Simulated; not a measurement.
## Run report: BaCeO3, single-point calculation

- system: BaCeO3 (Pm-3m, 5 atoms in the cell)
- method: DFT PBEsol+U, scalar-relativistic, plane waves, PAW, Ueff = 6.5 eV on Ce f, no spin polarisation

The structure was built on a prototype by a generator; it need not be a known phase. Figures and captions count atoms from 1; the log counts them from 0 in places.

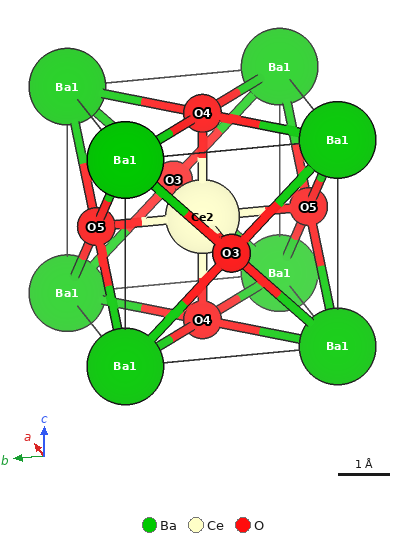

The input geometry (ball-and-stick view of the cell of the calculation, seen at an oblique angle; atoms are numbered from 1 in the order of the input).

### Input
```yaml
crystal:
  lattice:
    - [4.39153935, 0.0, 0.0]
    - [0.0, 4.39153935, 0.0]
    - [0.0, 0.0, 4.39153935]
  atoms:
    - { symbol: Ba, position: [0.0, 0.0, 0.0] }
    - { symbol: Ce, position: [0.5, 0.5, 0.5] }
    - { symbol: O, position: [0.0, 0.5, 0.5] }
    - { symbol: O, position: [0.5, 0.5, 0.0] }
    - { symbol: O, position: [0.5, 0.0, 0.5] }
basis:
  ecutwfc: 420
kpoints:
  mp_grid: { grid: [4, 4, 4] }
hamiltonian:
  xc: pbesol
  hubbard: { sites: [{ species: Ce, l: f, u_eff: 6.5 }] }
scf:
  occupations: { method: gaussian, width: 0.1 }
output:
  forces: true
  stress: true
  eigenvalues: true
```

Launch command:
```bash
dft run input.yaml --threads 8 --pin off --max-ram 14336MiB --backend cpu --events-out ev --progress --plain --runs-dir out
```

### Output
```
Ba: projections on atomic orbitals take those of the free atom [Kr 4d10] 5s2 5p6 6s2, of charge +0.00 (hamiltonian.pseudopotentials.projection_atoms); the dataset's partial waves leave at most 9.7e-6 of an orbital's norm unspanned inside its sphere
Ce: projections on atomic orbitals take those of the free atom [Kr 4d10] 4f1 5s2 5p6 5d1 6s2, of charge +0.00 (hamiltonian.pseudopotentials.projection_atoms); the dataset's partial waves leave at most 1.4e-5 of an orbital's norm unspanned inside its sphere
O: projections on atomic orbitals take those of the free atom [He] 2s2 2p4, of charge +0.00 (hamiltonian.pseudopotentials.projection_atoms); the dataset's partial waves leave at most 1.9e-8 of an orbital's norm unspanned inside its sphere
band count auto-derived: 30, from the close of a first SCF at 25 (N_el = 40.0; filled up to band 20; 25 by the electrons, moments and atoms)
Engine: dft, x86_64-unknown-linux-gnu
Pseudopotentials: kind: paw
Pseudopotential: Ba, paw, valence charge 10, recommended cutoff 420 eV (normal), Ba.paw
Pseudopotential: Ce, paw, valence charge 12, recommended cutoff 420 eV (normal), Ce.paw
Pseudopotential: O, paw, valence charge 6, recommended cutoff 420 eV (normal), O.paw
Functional definition: PBEsol
  exchange = pbesol_x
  correlation = pbesol_c
Crystal: 5 atoms, lattice volume = 84.694 Å³
Basis set: ecut = 420 eV, 1647 PW (Γ), exchange–correlation on 60×60×60 points (8 copies of the dense FFT grid, shifted against one another)
Bands: 25, of which v1, the nominal top of the filled ones, is band 20 counted from 1 (19 counted from 0)
Symmetry: 48 space group operations
Space group: Pm-3m (ITA 221), of the structure as read, at distance tolerance 4.4e-5 Å
k-points: 10 of 64
Non-local potential: Ba, projectors of the file, l = 0: 3, l = 1: 2, l = 2: 2, l = 3: 2
Non-local potential: Ce, projectors of the file, l = 0: 3, l = 1: 2, l = 2: 2, l = 3: 3
Non-local potential: O, projectors of the file, l = 0: 2, l = 1: 2, l = 2: 1
PAW form: soft (Blöchl's): semilocal exchange-correlation on the pseudo side does not see the compensation charge
PAW frozen core: Ba, regenerated for the run's functional, and the local potential with it (the file was generated under x = pbe(κ = 0.804, μ = 0.2195149727645171), c = pbe(β = 0.06672455060314922))
PAW frozen core: Ce, regenerated for the run's functional, and the local potential with it (the file was generated under x = pbe(κ = 0.804, μ = 0.2195149727645171), c = pbe(β = 0.06672455060314922))
PAW frozen core: O, regenerated for the run's functional, and the local potential with it (the file was generated under x = pbe(κ = 0.804, μ = 0.2195149727645171), c = pbe(β = 0.06672455060314922))
PAW one-centre angular grid: Ba, 194 points (default); XC on 64 Gauss nodes
PAW one-centre angular grid: Ce, 590 points (default); XC on 64 Gauss nodes
PAW one-centre angular grid: O, 110 points (default); XC on 64 Gauss nodes
Initial density: superposition of atomic densities (chi_scale 0.1, normalization cell, long waves kept (reshape's long-wave potential 0.00 eV rms))
Initial wavefunctions: pseudopotential atomic-orbital guess
Functional: x = pbesol(κ = 0.804, μ = 0.12345679012345678), c = pbesol(β = 0.046)
SCF iter   1: F=—  HF=-14039.375763 eV  |F-HF|=—  |Δ(HF+E_count)|=         —  Δρ=1.46e-1  dr2=8.85e0  ethr=3.10e-3  ⟨swp⟩=12.5  Hψ=1781  notcnv=0
preconditioner: auto → Resta (q_TF=auto, 2.408 Å⁻¹)  ε∞=4.3  [insulator: Δε(μ)=2.871 eV  Ē_g=13.340 eV  σ=0.100 eV  W_gap=1.00  n_scr=18 (ndim 8)  ℏωp=24.2 eV  f_vac=0.001  D(μ)=0.00/eV (n_scr^D=0)  ε∞_Penn≈4.3]
SCF iter   2: F=—  HF=-14035.915691 eV  |F-HF|=—  |Δ(HF+E_count)|=    3.46e0  Δρ=6.71e-2  dr2=1.36e0  ethr=3.10e-3  ⟨swp⟩=11.4  Hψ=1371  notcnv=0  defer=14
SCF iter   3: F=—  HF=-14035.528812 eV  |F-HF|=—  |Δ(HF+E_count)|=   3.87e-1  Δρ=1.85e-2  dr2=2.42e-1  ethr=3.10e-3  ⟨swp⟩=8.5  Hψ=1052  notcnv=0  defer=12
SCF iter   4: F=—  HF=-14035.509788 eV  |F-HF|=—  |Δ(HF+E_count)|=   1.90e-2  Δρ=7.97e-3  dr2=3.33e-2  ethr=6.06e-4  ⟨swp⟩=7.8  Hψ=837  notcnv=0  defer=5
SCF iter   5: F=—  HF=-14035.516887 eV  |F-HF|=—  |Δ(HF+E_count)|=   7.10e-3  Δρ=6.24e-3  dr2=3.30e-2  ethr=8.32e-5  ⟨swp⟩=5.0  Hψ=604  notcnv=0  defer=7
SCF iter   6: F=—  HF=-14035.510913 eV  |F-HF|=—  |Δ(HF+E_count)|=   5.97e-3  Δρ=1.50e-3  dr2=2.57e-3  ethr=8.26e-5  ⟨swp⟩=3.8  Hψ=557  notcnv=0  defer=6
SCF iter   7: F=—  HF=-14035.511055 eV  |F-HF|=—  |Δ(HF+E_count)|=   1.42e-4  Δρ=1.52e-3  dr2=2.36e-3  ethr=6.43e-6  ⟨swp⟩=1.6  Hψ=263  notcnv=0  defer=6
SCF iter   8: F=—  HF=-14035.510927 eV  |F-HF|=—  |Δ(HF+E_count)|=   1.28e-4  Δρ=1.05e-3  dr2=1.06e-3  ethr=5.91e-6  ⟨swp⟩=1.6  Hψ=259  notcnv=0  defer=6
SCF iter   9: F=—  HF=-14035.510701 eV  |F-HF|=—  |Δ(HF+E_count)|=   2.26e-4  Δρ=1.54e-4  dr2=2.30e-5  ethr=2.65e-6  ⟨swp⟩=2.7  Hψ=420  notcnv=0  defer=6
SCF iter  10: F=—  HF=-14035.510699 eV  |F-HF|=—  |Δ(HF+E_count)|=   2.17e-6  Δρ=1.16e-5  dr2=1.57e-7  ethr=5.75e-8  ⟨swp⟩=2.6  Hψ=446  notcnv=0  defer=5
SCF iter  11: F=-14035.510699 eV  HF=-14035.510699 eV  |F-HF|=1.35e-8  |Δ(HF+E_count)|=   3.14e-8  Δρ=4.36e-6  dr2=1.68e-8  ethr=2.50e-10  ⟨swp⟩=16.5  Hψ=2242  notcnv=0
SCF 1, on 25 bands, converged in 11 iterations: F = -14035.510699 eV; the run's SCF on all bands comes behind
  greatest PAW one-centre occupation: 0.995 electrons in one spin orbital (limit 2), on the Ce atom at site 1 (counted from 0), in its partial waves of l = 0
The result of the SCF on 25 bands, without a stress, told ahead of the SCF on all bands, whose result is the run's:
SCF converged after 11 iterations
Free energy (F): -14035.510699 eV
Harris-Foulkes:  -14035.510699 eV  (|F-HF|=1.35e-8)
Internal energy: -14035.510699 eV  (E = F + TS)
E sigma→0 (E₀):  -14035.510699 eV
Fermi energy:    11.143412 eV
--- Per-component energies (eV) ---
  E_band       = -25.588658
  E_kinetic    = 1093.600632
  E_local      = -1717.152071  (includes V_loc(G=0)·N_el)
  E_nonlocal   = 124.894582
  E_hartree    = 625.377632
  E_xc         = -622.206280
  E_vxc        = -682.300918  (∫ρ·V_xc dr)
  E_hubbard    = 2.116969  (on-site DFT+U / exact-exchange correction)
  E_vhub       = 1.932526  (the Hubbard potential's part of the band-sum identity)
  E_paw        = -10971.658610  (= ΣΔE_a)
  E_vpaw       = -97.324604  (= ΣTr[D̂ρ^β])
  E_aug_tail   = 0.007256  (compensation charges beyond the density's cutoff)
  E_ewald      = -2570.974401
  E_core_change = 0.483592  (= ΣΔE_core)
  E_smearing   = -0.000000  (= −TS)
  E_closure    = 0.000000  (closes the sum)
  Σ components = -14035.510699   (vs F -14035.510699, Δ=0.00e0)
--- Forces (eV/Å), atoms counted from 1 ---
  atom   1  Ba     0.00000000     0.00000000    -0.00000000
  atom   2  Ce     0.00000000     0.00000000    -0.00000000
  atom   3  O      0.00000000    -0.00000000     0.00000000
  atom   4  O      0.00000000    -0.00000000     0.00000000
  atom   5  O      0.00000000    -0.00000000     0.00000000
  max |Σ_I F_I| component: 7.56e-29 eV/Å
--- Band table (eV; the first three rows and the last of 10) ---
  k-point 0: bands = ["-23.7517", "-16.5967", "-6.8421", "-6.8421", "-6.8421", "-6.5994", "-6.5994", "-6.2378", "-1.6583", "-1.6583", "-1.6583", "8.1760", "8.1760", "8.1760", "8.2914", "8.2914", "8.2914", "9.5995", "9.5995", "9.5995", "13.2553", "13.2553", "13.2553", "13.2621", "13.3883"]
  k-point 1: bands = ["-23.7380", "-16.5891", "-8.4399", "-6.8206", "-6.8206", "-6.5920", "-6.4417", "-4.2373", "-1.6622", "-1.6622", "-1.6152", "7.7469", "7.8615", "7.8615", "7.8946", "8.0739", "8.0739", "8.2410", "9.5504", "9.5504", "13.2133", "13.2270", "13.2353", "13.2353", "13.3670"]
  k-point 2: bands = ["-23.7244", "-16.5816", "-9.0643", "-6.7988", "-6.7988", "-6.5844", "-6.5246", "-2.7641", "-1.6667", "-1.6667", "-1.6005", "6.4021", "7.6228", "7.6228", "7.6538", "7.6745", "7.8472", "7.8472", "9.5182", "9.5182", "13.0334", "13.2095", "13.2256", "13.2256", "13.3598"]
  k-point 9: bands = ["-23.6717", "-16.5344", "-9.0540", "-9.0540", "-9.0540", "-2.7313", "-2.7313", "-2.7313", "-2.0147", "-2.0147", "-2.0147", "5.9359", "5.9359", "6.7390", "6.7390", "6.7390", "7.4763", "9.1276", "9.1276", "9.1276", "12.6873", "12.6873", "12.6873", "13.1540", "13.1540"]
Bands: 30, of which v1, the nominal top of the filled ones, is band 20 counted from 1 (19 counted from 0)
Initial density: handed on by an earlier stage of this run
iter 1 solved again at ethr=5.13e-7 eV; its pass at ethr=3.10e-3 eV (dr2=2.05e-4 eV) is discarded
SCF iter   1: F=—  HF=-14035.510694 eV  |F-HF|=—  |Δ(HF+E_count)|=         —  Δρ=4.22e-6  dr2=1.62e-8  ethr=5.13e-7  ⟨swp⟩=3.1  Hψ=2387  notcnv=0
eigensolver tolerance schedule: the retry pair's looser diagonalisation over-reported the residual by 12636.71 of it (diagonalisation noise at an unbounded share of the residual, at the tolerance the schedule requests for it); recorded, not acted on — ethr = c·dr2/N_el stays at c = 1.0e-1
preconditioner: auto → Resta (q_TF=auto, 2.408 Å⁻¹)  ε∞=4.9  [insulator: Δε(μ)=3.088 eV  Ē_g=12.203 eV  σ=0.100 eV  W_gap=1.00  n_scr=18 (ndim 8)  ℏωp=24.2 eV  f_vac=0.002  D(μ)=0.00/eV (n_scr^D=0)  ε∞_Penn≈4.9]
SCF iter   2: F=—  HF=-14035.510699 eV  |F-HF|=—  |Δ(HF+E_count)|=   4.33e-6  Δρ=1.34e-6  dr2=1.83e-9  ethr=4.06e-11  ⟨swp⟩=8.5  Hψ=1576  notcnv=0
SCF iter   3: F=-14035.510699 eV  HF=-14035.510699 eV  |F-HF|=2.42e-10  |Δ(HF+E_count)|=  2.75e-10  Δρ=6.93e-7  dr2=4.82e-10  ethr=4.57e-12  ⟨swp⟩=1.4  Hψ=752  notcnv=0
SCF 2 converged in 3 iterations: F = -14035.510699 eV  dr2 = 4.82e-10
```

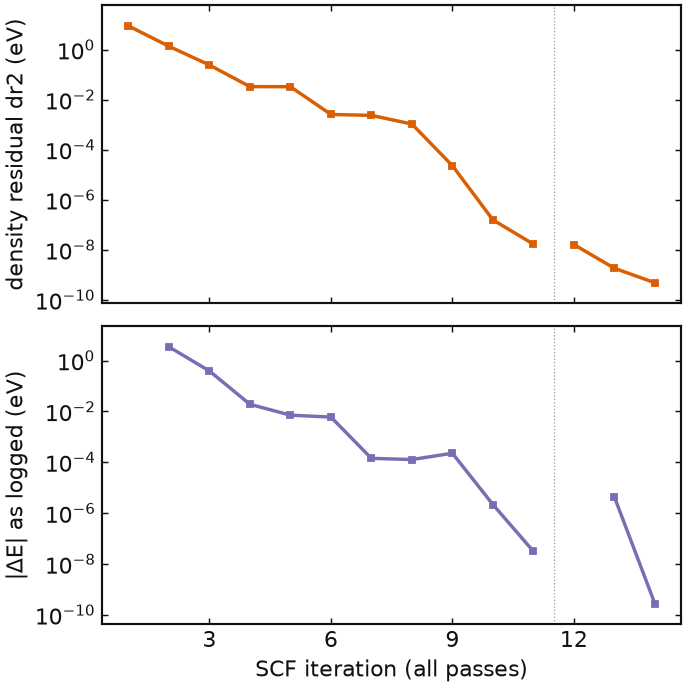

Convergence of the self-consistent field: density residual dr2 and size of the energy change against the SCF iteration. The dotted line parts a first SCF on fewer bands from the closing SCF on all bands, which starts from the first one's density. The passes take 11 and 3 iterations.

```
SCF converged after 14 iterations (11 of them on 25 bands)
Free energy (F): -14035.510699 eV
Harris-Foulkes:  -14035.510699 eV  (|F-HF|=2.42e-10)
Internal energy: -14035.510699 eV  (E = F + TS)
E sigma→0 (E₀):  -14035.510699 eV
Fermi energy:    11.143491 eV
--- Per-component energies (eV) ---
  E_band       = -25.587958
  E_kinetic    = 1093.600677
  E_local      = -1717.150505  (includes V_loc(G=0)·N_el)
  E_nonlocal   = 124.893291
  E_hartree    = 625.377052
  E_xc         = -622.206375
  E_vxc        = -682.301055  (∫ρ·V_xc dr)
  E_hubbard    = 2.116899  (on-site DFT+U / exact-exchange correction)
  E_vhub       = 1.932449  (the Hubbard potential's part of the band-sum identity)
  E_paw        = -10971.658184  (= ΣΔE_a)
  E_vpaw       = -97.324114  (= ΣTr[D̂ρ^β])
  E_aug_tail   = 0.007256  (compensation charges beyond the density's cutoff)
  E_ewald      = -2570.974401
  E_core_change = 0.483592  (= ΣΔE_core)
  E_smearing   = -0.000000  (= −TS)
  E_closure    = 0.000000  (closes the sum)
  Σ components = -14035.510699   (vs F -14035.510699, Δ=0.00e0)
--- Forces (eV/Å), atoms counted from 1 ---
  atom   1  Ba     0.00000000    -0.00000000     0.00000000
  atom   2  Ce     0.00000000    -0.00000000     0.00000000
  atom   3  O      0.00000000     0.00000000    -0.00000000
  atom   4  O     -0.00000000     0.00000000     0.00000000
  atom   5  O      0.00000000    -0.00000000     0.00000000
  max |Σ_I F_I| component: 5.50e-29 eV/Å
--- Stress (GPa, compression-positive) ---
        3.729665       0.000000       0.000000
        0.000000       3.729665       0.000000
        0.000000       0.000000       3.729665
  P = ⅓ Tr σ = 3.7297 GPa (37.297 kbar)
--- Band table (eV; the first three rows and the last of 10) ---
  k-point 0: bands = ["-23.7517", "-16.5967", "-6.8420", "-6.8420", "-6.8420", "-6.5994", "-6.5994", "-6.2378", "-1.6583", "-1.6583", "-1.6583", "8.1760", "8.1760", "8.1760", "8.2915", "8.2915", "8.2915", "9.5995", "9.5995", "9.5995", "13.2553", "13.2553", "13.2553", "13.2622", "13.3882", "13.3882", "13.4370", "13.4370", "13.4370", "13.7105"]
  k-point 1: bands = ["-23.7379", "-16.5891", "-8.4399", "-6.8205", "-6.8205", "-6.5919", "-6.4416", "-4.2373", "-1.6622", "-1.6622", "-1.6152", "7.7469", "7.8615", "7.8615", "7.8946", "8.0739", "8.0739", "8.2410", "9.5505", "9.5505", "13.2135", "13.2271", "13.2354", "13.2354", "13.3672", "13.5926", "13.6551", "13.6551", "14.1258", "14.1763"]
  k-point 2: bands = ["-23.7243", "-16.5816", "-9.0643", "-6.7987", "-6.7987", "-6.5844", "-6.5246", "-2.7640", "-1.6667", "-1.6667", "-1.6005", "6.4021", "7.6228", "7.6228", "7.6538", "7.6745", "7.8472", "7.8472", "9.5182", "9.5182", "13.0335", "13.2097", "13.2258", "13.2258", "13.3600", "13.6580", "13.6580", "14.0309", "14.9812", "14.9989"]
  k-point 9: bands = ["-23.6717", "-16.5344", "-9.0540", "-9.0540", "-9.0540", "-2.7312", "-2.7312", "-2.7312", "-2.0147", "-2.0147", "-2.0147", "5.9359", "5.9359", "6.7390", "6.7390", "6.7390", "7.4763", "9.1276", "9.1276", "9.1276", "12.6875", "12.6875", "12.6875", "13.1541", "13.1541", "13.1541", "13.2130", "14.9236", "14.9236", "14.9236"]
Occupation matrices written to [file]
```

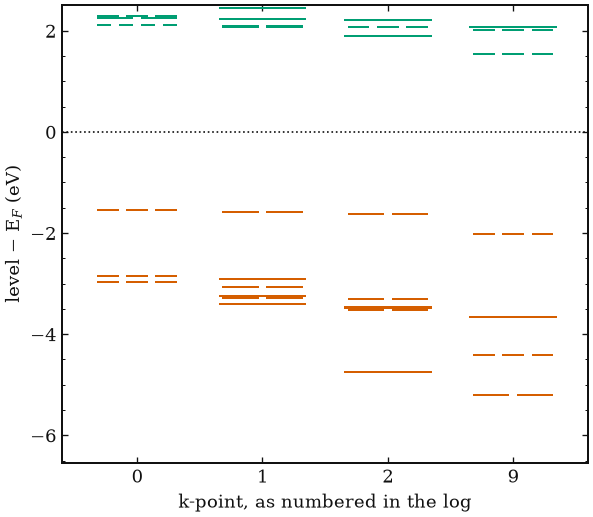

Kohn–Sham levels near the Fermi level (dotted) at the few k-points that the log prints; levels within 0.02 eV of each other stand side by side. Among these points the highest filled and lowest empty levels are 3.09 eV apart, which is the gap on the mesh.

### Summary

- outcome: converged
- space group (tolerance 0.01 Å): Pm-3m (221)
- electrons treated: 40
- free energy: −14035.5107 eV
- Fermi energy: 11.143 eV
- gap on the k-point mesh: 3.09 eV
- pressure: 3.73 GPa
- largest force (length of the vector): under 0.001 eV/Å
- hardware: 8 threads of Intel Xeon (Granite Rapids), 64 GiB of memory available, shared host
- wall time: 0.93 s (CPU time 4.4 s)
- peak memory: 0.54 GiB

### Remarks

DFT+U on an f shell has many self-consistent states, and spin–orbit coupling is left out here.
